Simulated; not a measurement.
# Gate voltage at the highest density: 1T-BiTeI monolayer

A layer charged from two gates alike needs a voltage that grows with the carrier density; the slope is e over the total capacitance.

**Method.** Plane waves with PAW datasets (the program's set soft_2), PBE-D3(BJ); isolated slab, charged sheets 5 Å from the outer atoms behind model barriers, atoms held, Fermi-Dirac smearing of 0.02585 eV. The voltage is that of the gates (their mean) against the layer's Fermi level, from the uncharged case, which has a gap of 1.63 eV.

| run | added electrons (10¹³ per cm²) | gate voltage (V) |
| --- | --- | --- |
| run 1 | 0.50 | 1.00 |
| run 2 | 2.00 | 1.67 |
| run 3 | 6.00 | ? |

Q: Estimate the withheld value from the rows shown.

Two rows fix a line: slope = (1.67 − 1.00) / (2.00 − 0.50) = 0.4467, intercept 0.7766. The capacitance is 1.602/0.4467 = 3.59 µF/cm², against 3.54 µF/cm² for plates 5 Å apart in vacuum on both sides; it is the larger, as where the added charge has its centre outside the outer atoms (not examined here). The intercept is mostly the shift of the Fermi level from inside the gap to the band edge. At 6.00 it gives 0.4467 × 6.00 + 0.7766 = 3.46 V, beyond the rows fitted. Rounding of the rows alone allows about ±0.032 V there; two rows can't show whether the line holds.

The run itself gives 3.19 V: a miss of −0.27 V, or 8.5 % of the value. The capacitance rises towards the highest density.

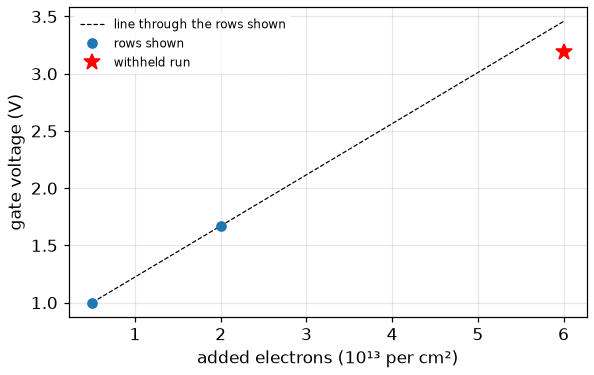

The fit and the withheld run.

**Limits.** The gates are model sheets, not atoms, and low densities sample few k-points. Spin-orbit coupling is left out, which changes the bands of elements this heavy.

Measured cost of this study's runs, whether or not they are used above (PBE-D3(BJ), BiTeI, 3 atoms, cutoff 420 eV), all on 8 threads of Arm Neoverse V2, shared host:

| run | charge | k-mesh | wall time |
| --- | --- | --- | --- |
| cell relaxation | 0 | 12×12×1 | 28 s |
| SCF, bands and DOS | 0 | 36×36×1 | 49 s |
| SCF | -0.008152 | 36×36×1 | 49 s |
| SCF | +0.008152 | 36×36×1 | 48 s |
| SCF | -0.03261 | 36×36×1 | 47 s |
| SCF | +0.03261 | 36×36×1 | 48 s |
| SCF, bands and DOS | -0.097828 | 36×36×1 | 49 s |
| SCF, bands and DOS | +0.097828 | 36×36×1 | 52 s |
| relaxation of atoms | +0.097828 | 12×12×1 | 14 s |
| relaxation of atoms | -0.097828 | 12×12×1 | 15 s |
